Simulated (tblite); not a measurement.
```xyz
14
charge 0, multiplicity 1
O     2.7867    1.1611   -0.4522
N     2.3120    0.0846   -0.1612
O     2.9450   -0.9164    0.0718
C     0.8684    0.0175   -0.0715
C     0.1606    1.2007    0.1185
C    -1.2146    1.1803    0.2350
C    -1.8976   -0.0248    0.1539
C    -1.2095   -1.2071   -0.0508
C     0.1718   -1.1871   -0.1595
F     0.8067   -2.3373   -0.3853
H     0.7175    2.1238    0.1732
H    -1.7534    2.1012    0.3897
H    -2.9724   -0.0444    0.2458
H    -1.7218   -2.1526   -0.1296
```

Work out the structure from the coordinates.

Formula C6H4FNO2. As SMILES it reads `O=[N+]([O-])c1ccccc1F`. Independent rings (smallest set): 1 of 6 members, 1 of them aromatic. Among its groups: C–F bond. The point group is C1. Coordination: 1 N trigonal planar; 6 C trigonal planar.

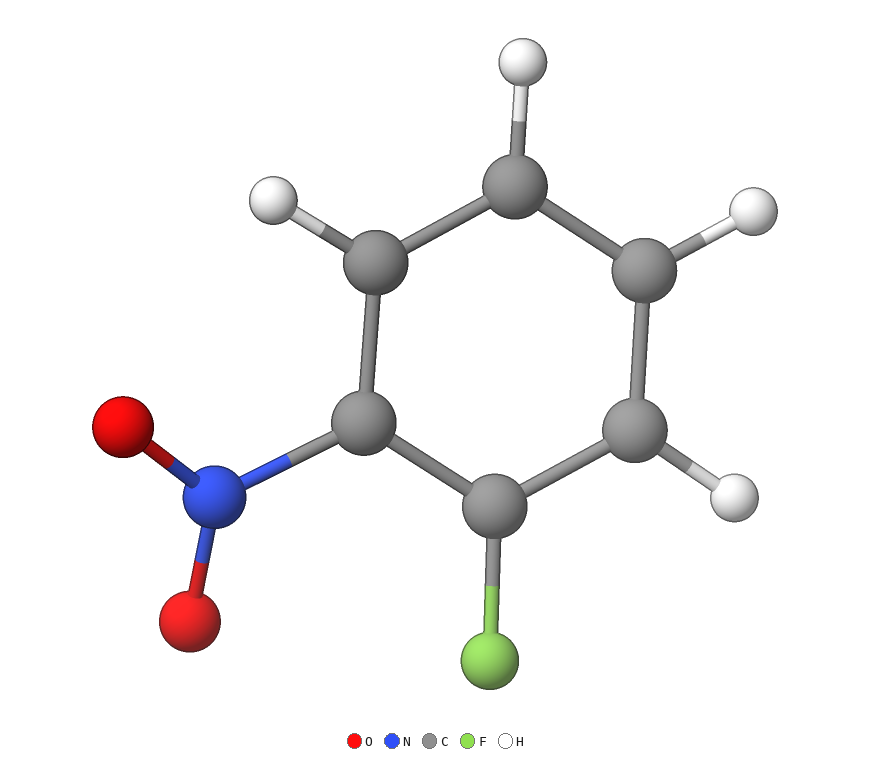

Simulated data, not a measurement (program: tblite).

Cost: the GFN2-xTB harmonic vibrations run behind this (14 atoms in its input) took 0.32 s of wall time on one thread of Arm Neoverse V2, with a peak memory of 0.18 GiB. The host was shared with other jobs, which can slow a run.
